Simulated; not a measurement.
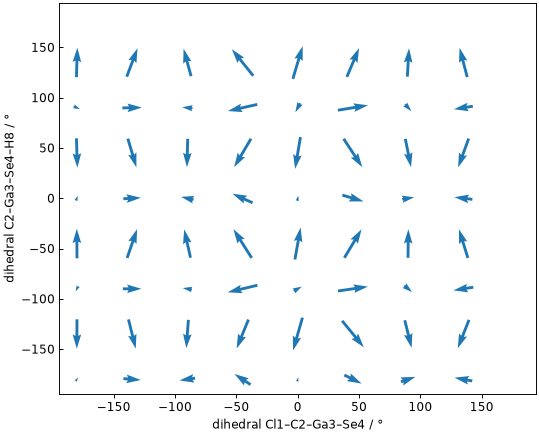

CH₄ClGaSe, SMILES Cl[CH2][GaH][SeH]. The first coordinate is: dihedral Cl1–C2–Ga3–Se4; the second: dihedral C2–Ga3–Se4–H8. Nothing is relaxed (all other coordinates rigid). The scan uses an 8 × 8 grid. Theory: RHF/def2-SVP.

Drawn: arrows along the force (downhill), their lengths compressed.

Q: The arrows alone are given. Where are the wells?

A: The arrows converge at about dihedral Cl1–C2–Ga3–Se4 = 95°, dihedral C2–Ga3–Se4–H8 = 0°; about dihedral Cl1–C2–Ga3–Se4 = −100°, dihedral C2–Ga3–Se4–H8 = 0° (0.32 kJ/mol up); about dihedral Cl1–C2–Ga3–Se4 = 105°, dihedral C2–Ga3–Se4–H8 = −180° (0.6 kJ/mol up); about dihedral Cl1–C2–Ga3–Se4 = −105°, dihedral C2–Ga3–Se4–H8 = −180° (0.9 kJ/mol up) (read from the interpolated surface).

The energy map of the same scan:

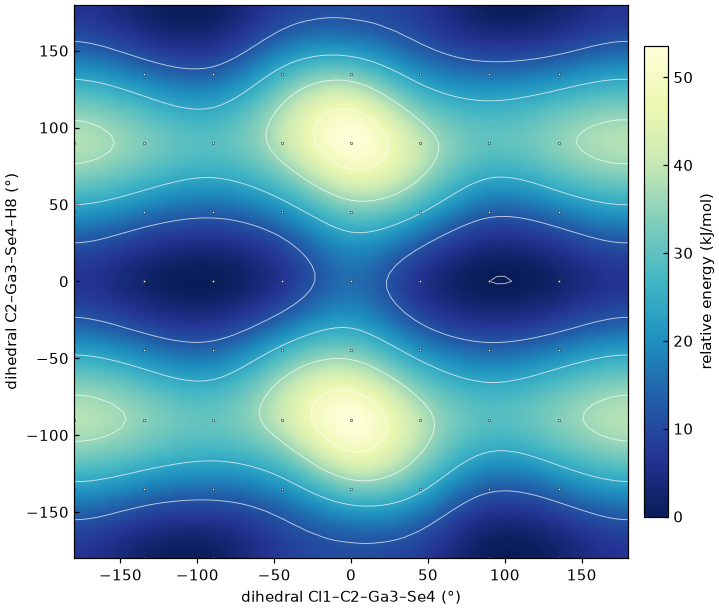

Energies are in kJ/mol, from the lowest grid point; between grid points the surface is interpolated.

The run behind this (8 atoms in its input) took 6.4 min of wall time on one thread of Intel Xeon Platinum 8488C (Sapphire Rapids). Command: `dft run input.yaml --threads 1 --pin off --max-ram 2560MiB --backend cpu --events-out ev --progress --plain --runs-dir out`. The host was shared, and the program was a development build.
